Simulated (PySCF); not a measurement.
**C₅H₉NOSi: density, localisation and related maps**

Input

```
{"job": {"kind": "nmr", "xc": "PBE0", "basis": "pcSseg-1"}, "charge": 0, "multiplicity": 1}
C     -2.024231     2.308919    -0.950175
C     -1.954908     1.258436    -0.371520
Si    -1.836286    -0.362316     0.514417
C     -0.561851    -1.497596    -0.381923
N      0.788709    -0.994611    -0.320791
C      1.095970     0.053659     0.443453
C      2.534888     0.506470     0.402142
O      0.250574     0.614366     1.126361
H     -2.086733     3.231475    -1.452833
H     -1.828560    -0.411675     1.969951
H     -3.099117    -1.037305     0.100437
H     -0.591502    -2.496187     0.062595
H     -0.844263    -1.604667    -1.431177
H      1.500991    -1.441576    -0.877583
H      2.731397     1.160096     1.246820
H      2.702967     1.066139    -0.516668
H      3.214958    -0.341598     0.426584
```

Run with:

```sh
OMP_NUM_THREADS=1 python probes_run.py task.json out
```

Geometry: GFN2-xTB.

The calculation used PBE0/pcSseg-1, SCF density, gas phase, non-relativistic (PySCF 2.14.0).

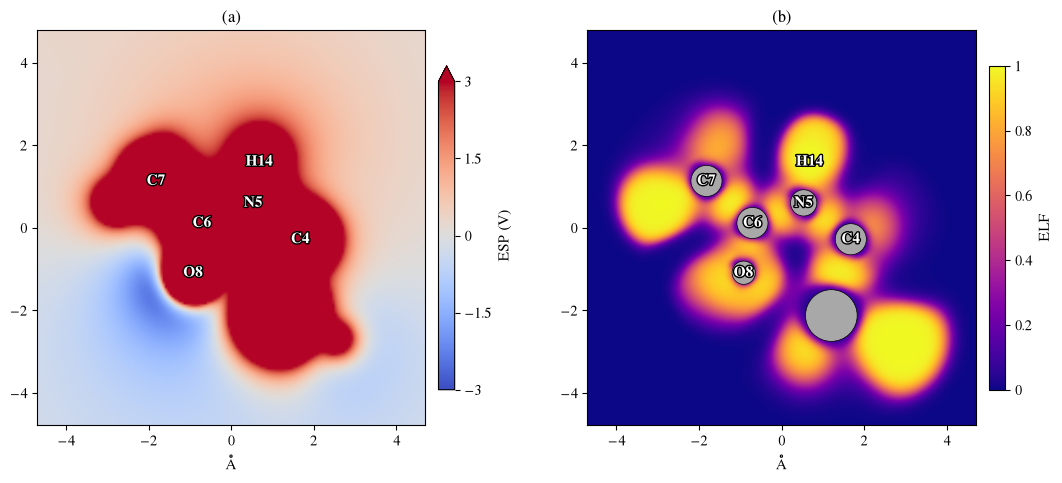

Figure 1. (a) electrostatic potential; (b) ELF on the plane of atoms C7, C6 and O8. Grey discs cover the atomic cores in the ELF map.

> What do the fields say about this system?

Atoms in the plane: C, N, O and H. C–O (1.22 Å): the ELF peaks at about 0.85 between the atoms; a multiple bond. C–N (1.33 Å): the ELF peaks at about 0.90 between the atoms (localised, covalent bonding). N–H (1.01 Å): the ELF climbs to about 1 towards the hydrogen, as it does in any bond to H (an ordinary covalent bond to hydrogen). C–N (1.44 Å): the ELF peaks at about 0.95 between the atoms: a covalent bond. The ELF also peaks beside O8, away from the bonds: lone-pair regions. In this plane, outside the dense part of the molecule, the potential is most negative (−2.4 V) near O8.

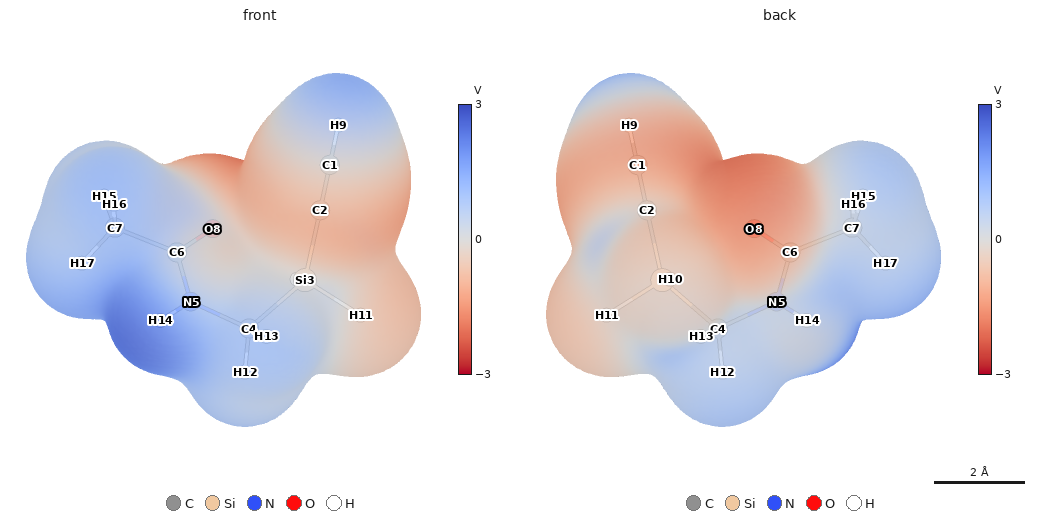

Figure 2. The electrostatic potential painted on the density surface at 0.002 e/bohr³, seen from the front and from behind; the colour scale runs from red (negative) to blue (positive).

> Where is the surface potential most negative and most positive?

The most negative region (about −1.9 V) lies over O8, the most positive (about +2.4 V) over H14. O8 is a likely acceptor of a hydrogen bond.

> What dipole moment does the calculation give?

Its dipole moment is 4.77 D.

The PBE0/pcSseg-1 NMR shielding run behind this (17 atoms in its input) took 63 s (wall time) on one thread of Arm Neoverse N1, with a peak memory of 0.9 GiB. The host was shared with other jobs.
